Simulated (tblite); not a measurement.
## Run report: C$_{3}$H$_{4}$B, frequency calculation

C$_{3}$H$_{4}$B, multiplicity 2, SMILES BC1=[C]C1, computed with GFN2-xTB, U-SCC (tblite 0.8.0).

The geometry was optimised with GFN2-xTB.

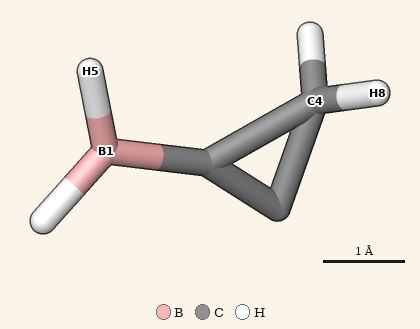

*The structure as given in the input (stick view, seen at a tilt; atoms are numbered from 1 in the order of the input).*

Bond lengths as drawn: B–C 1.49 Å, B–H 1.17 Å, C–C 1.31 to 1.61 Å and C–H 1.08 Å.

## Summary

```json
{"quantity": "outcome", "value": "converged"}
{"quantity": "total energy", "value": "−9.498577 hartree"}
{"quantity": "basis functions", "value": "20"}
{"quantity": "largest force", "value": "0.002 eV/Å"}
{"quantity": "zero-point energy", "value": "0.053459 hartree"}
{"quantity": "dipole moment", "value": "1.16 D"}
{"quantity": "wavenumbers, lowest and highest", "value": "118 and 3038 cm⁻¹"}
{"quantity": "hardware", "value": "1 thread of Intel Xeon @ 2.70GHz, 189 GiB of memory available, shared host"}
{"quantity": "wall time", "value": "0.73 s"}
{"quantity": "peak memory", "value": "0.067 GiB"}
```

## The input (job.py)
```python
"""GFN2-xTB harmonic vibrations"""
import json
import numpy as np
from tblite.interface import Calculator
from tblite.interface import symbols_to_numbers
from ase.data import atomic_masses

symbols = list(map(str, np.loadtxt("input.xyz", skiprows=2, usecols=0, dtype=str, ndmin=1)))
numbers = np.array(symbols_to_numbers(symbols))
positions = np.loadtxt("input.xyz", skiprows=2, usecols=(1, 2, 3), ndmin=2) / 0.529177210903

tb = Calculator("GFN2-xTB", numbers, positions, charge=0, uhf=1)
tb.set("verbosity", 0)
tb.set("accuracy", 0.01)
tb.add("spin-polarization", 1.0)
result = tb.singlepoint()
h = 0.005  # bohr
n = positions.size
H, D = np.zeros((n, n)), np.zeros((n, 3))
for a in range(n):
    g, d = [], []
    for sign in (1, -1):
        x = positions.ravel().copy()
        x[a] += sign * h
        tb.update(x.reshape(-1, 3))
        y = tb.singlepoint()
        g.append(y.get('gradient').ravel())
        d.append(y.get('dipole'))
    H[a], D[a] = (g[0] - g[1]) / (2 * h), (d[0] - d[1]) / (2 * h)
mass = np.repeat(atomic_masses[numbers], 3)
H = (H + H.T) / 2 / np.sqrt(np.outer(mass, mass))
# project out translations and rotations
com = positions - atomic_masses[numbers] @ positions / atomic_masses[numbers].sum()
T = [np.tile(v, len(numbers)) for v in np.eye(3)] + [np.cross(com, v).ravel() for v in np.eye(3)]
U, sv, _ = np.linalg.svd((np.array(T) * np.sqrt(mass)).T)
Q = U[:, (sv > 1e-3 * sv.max()).sum():]
w, V = np.linalg.eigh(Q.T @ H @ Q)
freq = np.sign(w) * np.sqrt(np.abs(w)) * 5140.487
inten = (((Q @ V).T / np.sqrt(mass)) @ D) ** 2
inten = inten.sum(axis=1) * 974.88
print(f"E = {result.get('energy'):.8f} Eh, max gradient {np.abs(result.get('gradient')).max():.2e} Eh/bohr")
print("mode   frequency/cm^-1   IR/(km/mol)")
for i, (v, s) in enumerate(zip(freq, inten), 1):
    print(f"{i:4d} {v:14.2f} {s:14.3f}")
zpe = freq[freq > 0].sum() / 2 / 219474.63
print(f"imaginary modes: {(freq < -10).sum()}, zero-point energy {zpe:.6f} Eh = {zpe * 2625.4996:.4f} kJ/mol")
out = {k: np.asarray(result.get(k)).tolist() for k in ("energy", "gradient", "charges", "dipole", "orbital-energies", "orbital-occupations")}
out.update(symbols=symbols, positions=(positions * 0.529177210903).tolist(), frequencies=freq.tolist(), intensities=inten.tolist(), zpe=zpe)
json.dump(out, open("results.json", "w"))
```

## File input.xyz
```
8
start geometry
B     -0.242714     1.519834     0.020440
C      0.264304     0.150661     0.320976
C      0.958927    -0.787384     0.912313
C      0.122422    -1.384275    -0.127676
H     -1.041028     1.668330    -0.823250
H      0.160036     2.433481     0.628378
H     -0.781682    -1.916015     0.140077
H      0.559745    -1.684613    -1.071258
```

Launch command:
```bash
python job.py
```

## What the program printed
```
E = -9.49857707 Eh, max gradient 2.94e-05 Eh/bohr
mode   frequency/cm^-1   IR/(km/mol)
   1         118.45          0.066
   2         256.07          3.055
   3         260.48          0.026
   4         629.86          7.789
   5         767.46          1.120
   6         798.02        143.309
   7         816.35         12.731
   8         945.46         40.439
   9         970.92          3.511
  10         982.56          3.049
  11        1155.38          4.041
  12        1183.97         58.996
  13        1431.63          0.421
  14        1786.72         49.991
  15        2623.35         86.245
  16        2663.52        107.213
  17        3037.23         33.072
  18        3038.17         30.173
imaginary modes: 0, zero-point energy 0.053459 Eh = 140.3554 kJ/mol
```

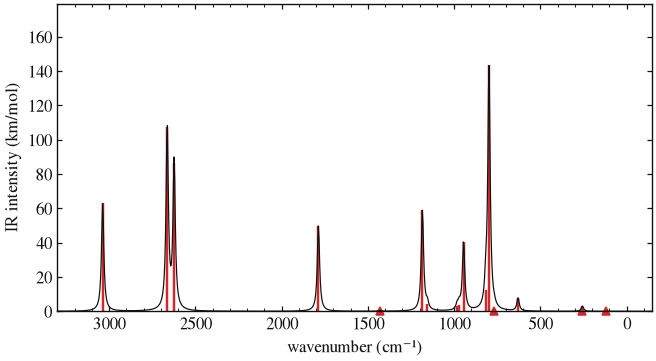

*Harmonic infrared spectrum, unscaled: sticks (degenerate modes added up, dark ones marked on the axis) with a Lorentzian envelope of 16 cm⁻¹ full width, scaled to the tallest stick.*

18 modes from 118 to 3038 cm⁻¹, none imaginary. The strongest line is at 798 cm⁻¹ (143 km/mol).

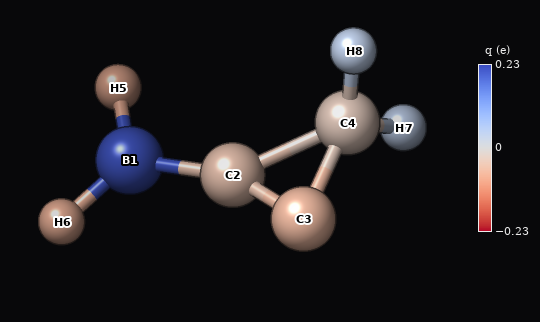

*Mulliken charges, as the colour of each atom (ball-and-stick view, seen at a tilt; atoms are numbered from 1 in the order of the input).*

By element: B +0.22, C −0.06 to −0.03 and H −0.08 to +0.04 e.
